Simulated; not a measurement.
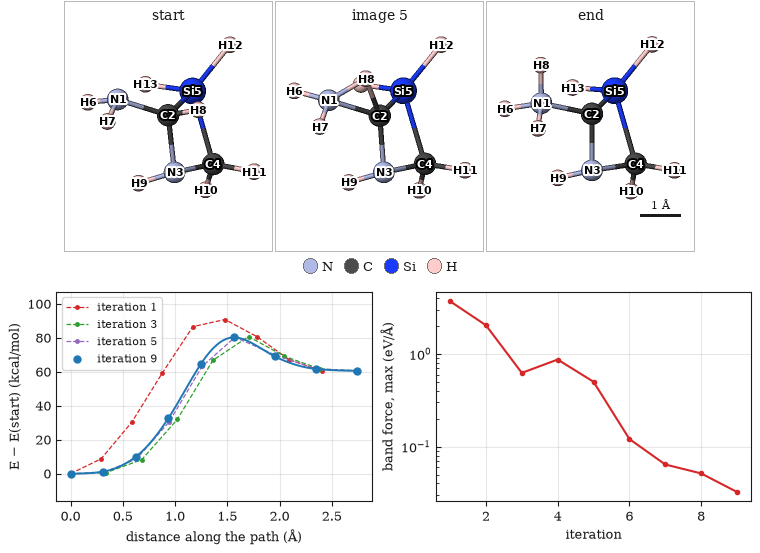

NEB run on C2H8N2Si. Images are numbered from 0 (start) to 8 (end). The plot follows the band through its iterations. A ball-and-stick model, seen from a free direction.

Method: RKS PBE/def2-mTZVP. Run with 7 movable images; climbing image; force threshold 0.05 eV/Å; iteration limit 60; starting path through a guess of the saddle point.

**Did the band converge, and can the barrier be trusted?**

The result is final at these settings. The band converged in 9 iterations. The largest component of the band force went from 3.7 to 0.032 eV/Å. The climbing image converged on the top of the path. Its vibrational analysis gives one imaginary mode (1493i cm⁻¹), as a transition state must have. The first iteration put the highest image at 90.8 kcal/mol. Forward barrier 80.3 kcal/mol, backward barrier 19.6 kcal/mol, with image 5 at the top; the reaction energy is +60.7 kcal/mol.

The run took 2.9 min on 2 threads of Arm Neoverse V2, with other jobs on the host, peak memory 0.16 GiB.
